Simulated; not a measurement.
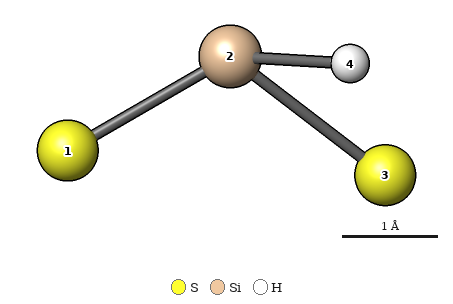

**Figure 1.** The starting structure (ball-and-stick view, seen at a tilt; atoms are numbered from 1 in the order of the input). Bond lengths as drawn: H–Si 1.54 Å and S–Si 2.00 to 2.11 Å.

# Molecular dynamics, with input and output: SiHS$_{2}$ (charge −1) (part 1 of 5)

The run: molecular dynamics of SiHS$_{2}$, charge −1. Method and program: RKS BHLYP/STO-3G.

It belongs to a series of runs on one base structure; here: dynamics from the highest image of the converged band. Figures and captions count atoms from 1; the log counts them from 0 in places.

**Output**
```
Engine: dft, aarch64-unknown-linux-gnu
Functional definition: BHLYP
  parameter a = 0.5
  exchange = (1 - a)*b88_x + a*exact_x
  correlation = lyp_c
341 factors; integrals over basis functions are off by at most 5.1e-6 eV
mean field evaluation 1: about -29224.0577 eV, gradient 2.4e1 eV
mean field evaluation 2: about -29222.6730 eV, gradient 3.2e1 eV
mean field evaluation 4: about -29226.7914 eV, gradient 2.2e0 eV
mean field evaluation 8: about -29226.8349 eV, gradient 5.3e-2 eV
mean field evaluation 16: about -29226.8350 eV, gradient 3.0e-5 eV
mean field -29226.83498129 eV, -1074.0663749021 hartree, gradient 3.0e-5 eV, S^2 0.000000; 0 other end points of the search recorded, 0 dependent functions left out
the calculation of the forces begins
reference -29226.83507704 eV, -1074.0663784211 hartree; 24, 24 occupied and 4, 4 virtual orbitals, 341 factors
md step     0: t =     0.00 fs  T =   100.0 K  F+E_penalty+E_count = -29226.83498129 eV  E_kin = 0.025852 eV  conserved = -29226.80912929 eV  (27 SCF iters)
these checks for a lower state are left out or cut short: starts, cluster_reference, orbital_swaps, neighbouring_geometries, increment
341 factors; integrals over basis functions are off by at most 5.1e-6 eV
mean field -29226.83490543 eV, -1074.0663721142 hartree, gradient 1.2e-5 eV, S^2 0.000000; 0 other end points of the search recorded, 0 dependent functions left out
the calculation of the forces begins
reference -29226.83500119 eV, -1074.0663756336 hartree; 24, 24 occupied and 4, 4 virtual orbitals, 341 factors
md step     1: t =     0.50 fs  T =    99.7 K  F+E_penalty+E_count = -29226.83490543 eV  E_kin = 0.025779 eV  conserved = -29226.80912653 eV  (27 SCF iters)
[... from here on the SCF iterations and repeated set-up lines of each step are left out, up to the last step ...]
md step     2: t =     1.00 fs  T =    98.9 K  F+E_penalty+E_count = -29226.83468536 eV  E_kin = 0.025567 eV  conserved = -29226.80911819 eV  (27 SCF iters)
md step     3: t =     1.50 fs  T =    98.1 K  F+E_penalty+E_count = -29226.83445410 eV  E_kin = 0.025349 eV  conserved = -29226.80910463 eV  (27 SCF iters)
md step     4: t =     2.00 fs  T =    98.0 K  F+E_penalty+E_count = -29226.83442871 eV  E_kin = 0.025343 eV  conserved = -29226.80908610 eV  (27 SCF iters)
md step     5: t =     2.50 fs  T =   100.0 K  F+E_penalty+E_count = -29226.83490657 eV  E_kin = 0.025844 eV  conserved = -29226.80906236 eV  (27 SCF iters)
md step     6: t =     3.00 fs  T =   105.4 K  F+E_penalty+E_count = -29226.83626781 eV  E_kin = 0.027235 eV  conserved = -29226.80903250 eV  (27 SCF iters)
md step     7: t =     3.50 fs  T =   116.0 K  F+E_penalty+E_count = -29226.83898911 eV  E_kin = 0.029993 eV  conserved = -29226.80899590 eV  (28 SCF iters)
md step     8: t =     4.00 fs  T =   134.3 K  F+E_penalty+E_count = -29226.84366784 eV  E_kin = 0.034719 eV  conserved = -29226.80894841 eV  (27 SCF iters)
md step     9: t =     4.50 fs  T =   163.2 K  F+E_penalty+E_count = -29226.85107354 eV  E_kin = 0.042188 eV  conserved = -29226.80888601 eV  (29 SCF iters)
md step    10: t =     5.00 fs  T =   206.6 K  F+E_penalty+E_count = -29226.86221644 eV  E_kin = 0.053414 eV  conserved = -29226.80880274 eV  (29 SCF iters)
md step    11: t =     5.50 fs  T =   269.8 K  F+E_penalty+E_count = -29226.87844447 eV  E_kin = 0.069752 eV  conserved = -29226.80869216 eV  (29 SCF iters)
md step    12: t =     6.00 fs  T =   359.8 K  F+E_penalty+E_count = -29226.90155926 eV  E_kin = 0.093012 eV  conserved = -29226.80854709 eV  (29 SCF iters)
md step    13: t =     6.50 fs  T =   485.8 K  F+E_penalty+E_count = -29226.93394002 eV  E_kin = 0.125577 eV  conserved = -29226.80836289 eV  (29 SCF iters)
md step    14: t =     7.00 fs  T =   659.5 K  F+E_penalty+E_count = -29226.97863703 eV  E_kin = 0.170495 eV  conserved = -29226.80814188 eV  (29 SCF iters)
md step    15: t =     7.50 fs  T =   895.4 K  F+E_penalty+E_count = -29227.03937003 eV  E_kin = 0.231470 eV  conserved = -29226.80790051 eV  (32 SCF iters)
md step    16: t =     8.00 fs  T =  1209.4 K  F+E_penalty+E_count = -29227.12033087 eV  E_kin = 0.312654 eV  conserved = -29226.80767637 eV  (32 SCF iters)
md step    17: t =     8.50 fs  T =  1617.5 K  F+E_penalty+E_count = -29227.22567595 eV  E_kin = 0.418146 eV  conserved = -29226.80752968 eV  (33 SCF iters)
md step    18: t =     9.00 fs  T =  2131.8 K  F+E_penalty+E_count = -29227.35866039 eV  E_kin = 0.551123 eV  conserved = -29226.80753698 eV  (28 SCF iters)
md step    19: t =     9.50 fs  T =  2757.1 K  F+E_penalty+E_count = -29227.52052382 eV  E_kin = 0.712761 eV  conserved = -29226.80776327 eV  (33 SCF iters)
md step    20: t =    10.00 fs  T =  3486.2 K  F+E_penalty+E_count = -29227.70947240 eV  E_kin = 0.901240 eV  conserved = -29226.80823230 eV  (33 SCF iters)
md step    21: t =    10.50 fs  T =  4298.5 K  F+E_penalty+E_count = -29227.92017598 eV  E_kin = 1.111260 eV  conserved = -29226.80891597 eV  (33 SCF iters)
md step    22: t =    11.00 fs  T =  5161.1 K  F+E_penalty+E_count = -29228.14399352 eV  E_kin = 1.334241 eV  conserved = -29226.80975202 eV  (32 SCF iters)
md step    23: t =    11.50 fs  T =  6031.0 K  F+E_penalty+E_count = -29228.36979633 eV  E_kin = 1.559135 eV  conserved = -29226.81066161 eV  (32 SCF iters)
md step    24: t =    12.00 fs  T =  6860.7 K  F+E_penalty+E_count = -29228.58517081 eV  E_kin = 1.773617 eV  conserved = -29226.81155395 eV  (32 SCF iters)
md step    25: t =    12.50 fs  T =  7603.1 K  F+E_penalty+E_count = -29228.77788131 eV  E_kin = 1.965552 eV  conserved = -29226.81232888 eV  (32 SCF iters)
md step    26: t =    13.00 fs  T =  8218.1 K  F+E_penalty+E_count = -29228.93744632 eV  E_kin = 2.124552 eV  conserved = -29226.81289384 eV  (33 SCF iters)
md step    27: t =    13.50 fs  T =  8677.6 K  F+E_penalty+E_count = -29229.05652120 eV  E_kin = 2.243330 eV  conserved = -29226.81319151 eV  (27 SCF iters)
md step    28: t =    14.00 fs  T =  8968.4 K  F+E_penalty+E_count = -29229.13172675 eV  E_kin = 2.318517 eV  conserved = -29226.81321007 eV  (27 SCF iters)
md step    29: t =    14.50 fs  T =  9093.1 K  F+E_penalty+E_count = -29229.16374689 eV  E_kin = 2.350752 eV  conserved = -29226.81299504 eV  (28 SCF iters)
md step    30: t =    15.00 fs  T =  9067.3 K  F+E_penalty+E_count = -29229.15667367 eV  E_kin = 2.344070 eV  conserved = -29226.81260358 eV  (28 SCF iters)
md step    31: t =    15.50 fs  T =  8915.6 K  F+E_penalty+E_count = -29229.11698966 eV  E_kin = 2.304871 eV  conserved = -29226.81211855 eV  (26 SCF iters)
md step    32: t =    16.00 fs  T =  8667.8 K  F+E_penalty+E_count = -29229.05240575 eV  E_kin = 2.240797 eV  conserved = -29226.81160903 eV  (27 SCF iters)
md step    33: t =    16.50 fs  T =  8354.3 K  F+E_penalty+E_count = -29228.97087669 eV  E_kin = 2.159754 eV  conserved = -29226.81112260 eV  (26 SCF iters)
md step    34: t =    17.00 fs  T =  8004.1 K  F+E_penalty+E_count = -29228.87990145 eV  E_kin = 2.069214 eV  conserved = -29226.81068790 eV  (25 SCF iters)
md step    35: t =    17.50 fs  T =  7642.7 K  F+E_penalty+E_count = -29228.78611652 eV  E_kin = 1.975799 eV  conserved = -29226.81031792 eV  (26 SCF iters)
md step    36: t =    18.00 fs  T =  7292.0 K  F+E_penalty+E_count = -29228.69513368 eV  E_kin = 1.885121 eV  conserved = -29226.81001267 eV  (29 SCF iters)
md step    37: t =    18.50 fs  T =  6969.6 K  F+E_penalty+E_count = -29228.61156280 eV  E_kin = 1.801788 eV  conserved = -29226.80977483 eV  (29 SCF iters)
md step    38: t =    19.00 fs  T =  6690.0 K  F+E_penalty+E_count = -29228.53908344 eV  E_kin = 1.729507 eV  conserved = -29226.80957642 eV  (24 SCF iters)
md step    39: t =    19.50 fs  T =  6464.6 K  F+E_penalty+E_count = -29228.48065371 eV  E_kin = 1.671237 eV  conserved = -29226.80941645 eV  (29 SCF iters)
md step    40: t =    20.00 fs  T =  6302.6 K  F+E_penalty+E_count = -29228.43862626 eV  E_kin = 1.629339 eV  conserved = -29226.80928699 eV  (29 SCF iters)
md step    41: t =    20.50 fs  T =  6211.1 K  F+E_penalty+E_count = -29228.41487130 eV  E_kin = 1.605688 eV  conserved = -29226.80918336 eV  (29 SCF iters)
md step    42: t =    21.00 fs  T =  6195.8 K  F+E_penalty+E_count = -29228.41083348 eV  E_kin = 1.601727 eV  conserved = -29226.80910684 eV  (26 SCF iters)
md step    43: t =    21.50 fs  T =  6260.4 K  F+E_penalty+E_count = -29228.42750467 eV  E_kin = 1.618439 eV  conserved = -29226.80906555 eV  (25 SCF iters)
md step    44: t =    22.00 fs  T =  6406.6 K  F+E_penalty+E_count = -29228.46529605 eV  E_kin = 1.656222 eV  conserved = -29226.80907360 eV  (25 SCF iters)
md step    45: t =    22.50 fs  T =  6632.6 K  F+E_penalty+E_count = -29228.52380730 eV  E_kin = 1.714657 eV  conserved = -29226.80915048 eV  (25 SCF iters)
md step    46: t =    23.00 fs  T =  6932.5 K  F+E_penalty+E_count = -29228.60151177 eV  E_kin = 1.792194 eV  conserved = -29226.80931792 eV  (25 SCF iters)
md step    47: t =    23.50 fs  T =  7294.8 K  F+E_penalty+E_count = -29228.69542740 eV  E_kin = 1.885839 eV  conserved = -29226.80958793 eV  (24 SCF iters)
md step    48: t =    24.00 fs  T =  7701.5 K  F+E_penalty+E_count = -29228.80093441 eV  E_kin = 1.990988 eV  conserved = -29226.80994595 eV  (24 SCF iters)
md step    49: t =    24.50 fs  T =  8129.5 K  F+E_penalty+E_count = -29228.91198124 eV  E_kin = 2.101649 eV  conserved = -29226.81033189 eV  (24 SCF iters)
md step    50: t =    25.00 fs  T =  8553.8 K  F+E_penalty+E_count = -29229.02195159 eV  E_kin = 2.211325 eV  conserved = -29226.81062654 eV  (24 SCF iters)
md step    51: t =    25.50 fs  T =  8953.5 K  F+E_penalty+E_count = -29229.12533366 eV  E_kin = 2.314651 eV  conserved = -29226.81068222 eV  (24 SCF iters)
md step    52: t =    26.00 fs  T =  9320.0 K  F+E_penalty+E_count = -29229.21980037 eV  E_kin = 2.409400 eV  conserved = -29226.81040058 eV  (24 SCF iters)
md step    53: t =    26.50 fs  T =  9661.5 K  F+E_penalty+E_count = -29229.30755976 eV  E_kin = 2.497696 eV  conserved = -29226.80986399 eV  (24 SCF iters)
md step    54: t =    27.00 fs  T =  9998.7 K  F+E_penalty+E_count = -29229.39427943 eV  E_kin = 2.584874 eV  conserved = -29226.80940503 eV  (24 SCF iters)
md step    55: t =    27.50 fs  T = 10348.4 K  F+E_penalty+E_count = -29229.48475698 eV  E_kin = 2.675278 eV  conserved = -29226.80947898 eV  (24 SCF iters)
md step    56: t =    28.00 fs  T = 10702.4 K  F+E_penalty+E_count = -29229.57712261 eV  E_kin = 2.766785 eV  conserved = -29226.81033789 eV  (24 SCF iters)
md step    57: t =    28.50 fs  T = 11016.4 K  F+E_penalty+E_count = -29229.65974244 eV  E_kin = 2.847967 eV  conserved = -29226.81177495 eV  (24 SCF iters)
md step    58: t =    29.00 fs  T = 11220.3 K  F+E_penalty+E_count = -29229.71393615 eV  E_kin = 2.900679 eV  conserved = -29226.81325706 eV  (22 SCF iters)
md step    59: t =    29.50 fs  T = 11244.0 K  F+E_penalty+E_count = -29229.72104889 eV  E_kin = 2.906805 eV  conserved = -29226.81424411 eV  (25 SCF iters)
md step    60: t =    30.00 fs  T = 11043.2 K  F+E_penalty+E_count = -29229.66937667 eV  E_kin = 2.854879 eV  conserved = -29226.81449790 eV  (25 SCF iters)
md step    61: t =    30.50 fs  T = 10610.7 K  F+E_penalty+E_count = -29229.55717826 eV  E_kin = 2.743076 eV  conserved = -29226.81410204 eV  (25 SCF iters)
md step    62: t =    31.00 fs  T =  9972.9 K  F+E_penalty+E_count = -29229.39149992 eV  E_kin = 2.578202 eV  conserved = -29226.81329811 eV  (25 SCF iters)
md step    63: t =    31.50 fs  T =  9177.2 K  F+E_penalty+E_count = -29229.18482034 eV  E_kin = 2.372481 eV  conserved = -29226.81233967 eV  (26 SCF iters)
md step    64: t =    32.00 fs  T =  8278.5 K  F+E_penalty+E_count = -29228.95154769 eV  E_kin = 2.140155 eV  conserved = -29226.81139299 eV  (25 SCF iters)
md step    65: t =    32.50 fs  T =  7330.2 K  F+E_penalty+E_count = -29228.70557249 eV  E_kin = 1.894991 eV  conserved = -29226.81058149 eV  (26 SCF iters)
md step    66: t =    33.00 fs  T =  6378.3 K  F+E_penalty+E_count = -29228.45885287 eV  E_kin = 1.648927 eV  conserved = -29226.80992616 eV  (25 SCF iters)
md step    67: t =    33.50 fs  T =  5460.4 K  F+E_penalty+E_count = -29228.22103783 eV  E_kin = 1.411618 eV  conserved = -29226.80941937 eV  (25 SCF iters)
md step    68: t =    34.00 fs  T =  4605.3 K  F+E_penalty+E_count = -29227.99959361 eV  E_kin = 1.190559 eV  conserved = -29226.80903498 eV  (30 SCF iters)
md step    69: t =    34.50 fs  T =  3835.2 K  F+E_penalty+E_count = -29227.80021020 eV  E_kin = 0.991470 eV  conserved = -29226.80874062 eV  (29 SCF iters)
md step    70: t =    35.00 fs  T =  3167.2 K  F+E_penalty+E_count = -29227.62728449 eV  E_kin = 0.818779 eV  conserved = -29226.80850587 eV  (29 SCF iters)
md step    71: t =    35.50 fs  T =  2615.1 K  F+E_penalty+E_count = -29227.48436866 eV  E_kin = 0.676062 eV  conserved = -29226.80830654 eV  (30 SCF iters)
md step    72: t =    36.00 fs  T =  2190.9 K  F+E_penalty+E_count = -29227.37452130 eV  E_kin = 0.566394 eV  conserved = -29226.80812745 eV  (26 SCF iters)
md step    73: t =    36.50 fs  T =  1905.3 K  F+E_penalty+E_count = -29227.30052097 eV  E_kin = 0.492555 eV  conserved = -29226.80796547 eV  (27 SCF iters)
md step    74: t =    37.00 fs  T =  1768.0 K  F+E_penalty+E_count = -29227.26489971 eV  E_kin = 0.457066 eV  conserved = -29226.80783400 eV  (27 SCF iters)
md step    75: t =    37.50 fs  T =  1787.0 K  F+E_penalty+E_count = -29227.26973384 eV  E_kin = 0.461964 eV  conserved = -29226.80776944 eV  (26 SCF iters)
md step    76: t =    38.00 fs  T =  1966.1 K  F+E_penalty+E_count = -29227.31611637 eV  E_kin = 0.508279 eV  conserved = -29226.80783734 eV  (27 SCF iters)
md step    77: t =    38.50 fs  T =  2301.9 K  F+E_penalty+E_count = -29227.40322632 eV  E_kin = 0.595087 eV  conserved = -29226.80813917 eV  (27 SCF iters)
md step    78: t =    39.00 fs  T =  2777.7 K  F+E_penalty+E_count = -29227.52690733 eV  E_kin = 0.718089 eV  conserved = -29226.80881829 eV  (26 SCF iters)
md step    79: t =    39.50 fs  T =  3356.4 K  F+E_penalty+E_count = -29227.67774044 eV  E_kin = 0.867698 eV  conserved = -29226.81004217 eV  (26 SCF iters)
md step    80: t =    40.00 fs  T =  3972.6 K  F+E_penalty+E_count = -29227.83893711 eV  E_kin = 1.027001 eV  conserved = -29226.81193621 eV  (27 SCF iters)
md step    81: t =    40.50 fs  T =  4528.9 K  F+E_penalty+E_count = -29227.98520363 eV  E_kin = 1.170819 eV  conserved = -29226.81438483 eV  (27 SCF iters)
md step    82: t =    41.00 fs  T =  4907.9 K  F+E_penalty+E_count = -29228.08548799 eV  E_kin = 1.268797 eV  conserved = -29226.81669082 eV  (27 SCF iters)
md step    83: t =    41.50 fs  T =  5017.3 K  F+E_penalty+E_count = -29228.11434898 eV  E_kin = 1.297083 eV  conserved = -29226.81726578 eV  (26 SCF iters)
md step    84: t =    42.00 fs  T =  4876.6 K  F+E_penalty+E_count = -29228.07489891 eV  E_kin = 1.260702 eV  conserved = -29226.81419670 eV  (27 SCF iters)
md step    85: t =    42.50 fs  T =  4701.2 K  F+E_penalty+E_count = -29228.02294773 eV  E_kin = 1.215354 eV  conserved = -29226.80759329 eV  (26 SCF iters)
md step    86: t =    43.00 fs  T =  4864.2 K  F+E_penalty+E_count = -29228.05942597 eV  E_kin = 1.257493 eV  conserved = -29226.80193303 eV  (26 SCF iters)
md step    87: t =    43.50 fs  T =  5654.6 K  F+E_penalty+E_count = -29228.26490130 eV  E_kin = 1.461817 eV  conserved = -29226.80308411 eV  (25 SCF iters)
md step    88: t =    44.00 fs  T =  7003.3 K  F+E_penalty+E_count = -29228.62148697 eV  E_kin = 1.810488 eV  conserved = -29226.81099944 eV  (26 SCF iters)
md step    89: t =    44.50 fs  T =  8491.5 K  F+E_penalty+E_count = -29229.01466498 eV  E_kin = 2.195211 eV  conserved = -29226.81945354 eV  (25 SCF iters)
md step    90: t =    45.00 fs  T =  9647.4 K  F+E_penalty+E_count = -29229.31743622 eV  E_kin = 2.494043 eV  conserved = -29226.82339324 eV  (25 SCF iters)
md step    91: t =    45.50 fs  T = 10211.0 K  F+E_penalty+E_count = -29229.46238853 eV  E_kin = 2.639746 eV  conserved = -29226.82264263 eV  (25 SCF iters)
md step    92: t =    46.00 fs  T = 10172.7 K  F+E_penalty+E_count = -29229.44935302 eV  E_kin = 2.629848 eV  conserved = -29226.81950474 eV  (25 SCF iters)
md step    93: t =    46.50 fs  T =  9669.7 K  F+E_penalty+E_count = -29229.31577821 eV  E_kin = 2.499798 eV  conserved = -29226.81597989 eV  (25 SCF iters)
md step    94: t =    47.00 fs  T =  8876.9 K  F+E_penalty+E_count = -29229.10791469 eV  E_kin = 2.294863 eV  conserved = -29226.81305156 eV  (26 SCF iters)
md step    95: t =    47.50 fs  T =  7947.8 K  F+E_penalty+E_count = -29228.86561567 eV  E_kin = 2.054662 eV  conserved = -29226.81095400 eV  (24 SCF iters)
md step    96: t =    48.00 fs  T =  6994.9 K  F+E_penalty+E_count = -29228.61792139 eV  E_kin = 1.808330 eV  conserved = -29226.80959117 eV  (29 SCF iters)
md step    97: t =    48.50 fs  T =  6092.6 K  F+E_penalty+E_count = -29228.38383537 eV  E_kin = 1.575063 eV  conserved = -29226.80877191 eV  (29 SCF iters)
md step    98: t =    49.00 fs  T =  5285.6 K  F+E_penalty+E_count = -29228.17474913 eV  E_kin = 1.366430 eV  conserved = -29226.80831893 eV  (29 SCF iters)
md step    99: t =    49.50 fs  T =  4598.5 K  F+E_penalty+E_count = -29227.99688691 eV  E_kin = 1.188795 eV  conserved = -29226.80809215 eV  (29 SCF iters)
md step   100: t =    50.00 fs  T =  4043.3 K  F+E_penalty+E_count = -29227.85326713 eV  E_kin = 1.045273 eV  conserved = -29226.80799445 eV  (28 SCF iters)
md step   101: t =    50.50 fs  T =  3625.0 K  F+E_penalty+E_count = -29227.74509322 eV  E_kin = 0.937131 eV  conserved = -29226.80796258 eV  (28 SCF iters)
md step   102: t =    51.00 fs  T =  3344.9 K  F+E_penalty+E_count = -29227.67267697 eV  E_kin = 0.864723 eV  conserved = -29226.80795432 eV  (28 SCF iters)
md step   103: t =    51.50 fs  T =  3203.2 K  F+E_penalty+E_count = -29227.63602885 eV  E_kin = 0.828082 eV  conserved = -29226.80794734 eV  (29 SCF iters)
md step   104: t =    52.00 fs  T =  3200.0 K  F+E_penalty+E_count = -29227.63519543 eV  E_kin = 0.827266 eV  conserved = -29226.80792956 eV  (29 SCF iters)
md step   105: t =    52.50 fs  T =  3336.4 K  F+E_penalty+E_count = -29227.67043119 eV  E_kin = 0.862531 eV  conserved = -29226.80789974 eV  (29 SCF iters)
md step   106: t =    53.00 fs  T =  3614.3 K  F+E_penalty+E_count = -29227.74222609 eV  E_kin = 0.934362 eV  conserved = -29226.80786444 eV  (29 SCF iters)
md step   107: t =    53.50 fs  T =  4035.9 K  F+E_penalty+E_count = -29227.85120159 eV  E_kin = 1.043361 eV  conserved = -29226.80784092 eV  (29 SCF iters)
md step   108: t =    54.00 fs  T =  4603.0 K  F+E_penalty+E_count = -29227.99784421 eV  E_kin = 1.189979 eV  conserved = -29226.80786473 eV  (28 SCF iters)
md step   109: t =    54.50 fs  T =  5314.9 K  F+E_penalty+E_count = -29228.18200170 eV  E_kin = 1.374010 eV  conserved = -29226.80799188 eV  (28 SCF iters)
md step   110: t =    55.00 fs  T =  6164.9 K  F+E_penalty+E_count = -29228.40205704 eV  E_kin = 1.593746 eV  conserved = -29226.80831123 eV  (25 SCF iters)
md step   111: t =    55.50 fs  T =  7135.6 K  F+E_penalty+E_count = -29228.65364504 eV  E_kin = 1.844692 eV  conserved = -29226.80895276 eV  (25 SCF iters)
md step   112: t =    56.00 fs  T =  8191.7 K  F+E_penalty+E_count = -29228.92780835 eV  E_kin = 2.117727 eV  conserved = -29226.81008124 eV  (25 SCF iters)
md step   113: t =    56.50 fs  T =  9271.3 K  F+E_penalty+E_count = -29229.20868751 eV  E_kin = 2.396820 eV  conserved = -29226.81186763 eV  (24 SCF iters)
md step   114: t =    57.00 fs  T = 10277.4 K  F+E_penalty+E_count = -29229.47129056 eV  E_kin = 2.656918 eV  conserved = -29226.81437209 eV  (24 SCF iters)
md step   115: t =    57.50 fs  T = 11077.4 K  F+E_penalty+E_count = -29229.68103541 eV  E_kin = 2.863723 eV  conserved = -29226.81731214 eV  (23 SCF iters)
md step   116: t =    58.00 fs  T = 11522.6 K  F+E_penalty+E_count = -29229.79850424 eV  E_kin = 2.978834 eV  conserved = -29226.81966995 eV  (23 SCF iters)
md step   117: t =    58.50 fs  T = 11507.2 K  F+E_penalty+E_count = -29229.79440443 eV  E_kin = 2.974842 eV  conserved = -29226.81956211 eV  (23 SCF iters)
md step   118: t =    59.00 fs  T = 11065.3 K  F+E_penalty+E_count = -29229.67575481 eV  E_kin = 2.860601 eV  conserved = -29226.81515355 eV  (23 SCF iters)
md step   119: t =    59.50 fs  T = 10447.7 K  F+E_penalty+E_count = -29229.50834793 eV  E_kin = 2.700932 eV  conserved = -29226.80741572 eV  (22 SCF iters)
```

Timing: the BHLYP/STO-3G dynamics run behind this (4 atoms in its input) took 2.1 min (wall time) on one thread of Arm Neoverse V2, with a peak memory of 0.078 GiB. Command: `dft run input.yaml --threads 1 --pin off --max-ram 2048MiB --backend cpu --events-out ev --progress --plain --runs-dir out`. The host was shared with other jobs. The program was a development build.
